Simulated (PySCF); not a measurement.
```xyz
11
charge 0, multiplicity 1
C    -1.3591    0.0940   -0.1642
C    -0.3870   -1.0017    0.0890
S    -0.7748   -2.5714   -0.0159
O     0.8786   -0.7017    0.4787
C     1.5045    0.4674    0.0986
F     0.9426    1.5833    0.6526
H    -1.5597    0.6195    0.7717
H    -2.2851   -0.3269   -0.5440
H    -0.9704    0.8250   -0.8727
H     1.4837    0.6123   -0.9931
H     2.5320    0.4029    0.4732
```

Geometry: an image of a reaction path computed with GFN2-xTB, not a minimum.

Describe the molecule in this file.

Formula C3H5FOS. SMILES: `CC(=S)OCF`. It has no ring. Among its groups: C–F bond. Coordination: 2 C tetrahedral; 1 C trigonal planar; 1 O bent.

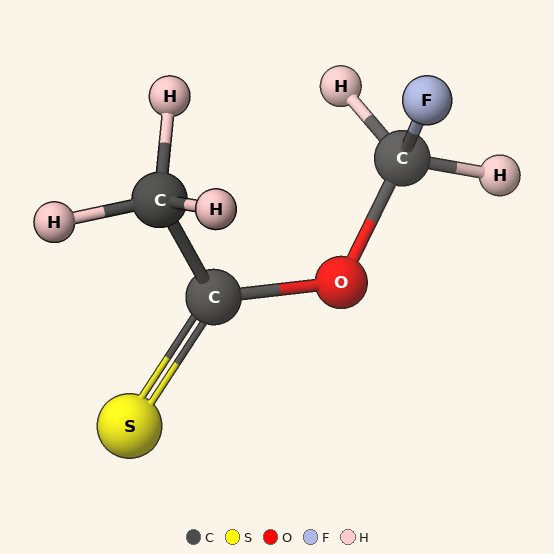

Run time: the PBE0/pcSseg-1 NMR shielding run behind this (11 atoms in its input) took 9.1 s of wall time on one thread of Intel Xeon Platinum 8488C, with a peak memory of 0.66 GiB. The host was shared, so the time is rough.
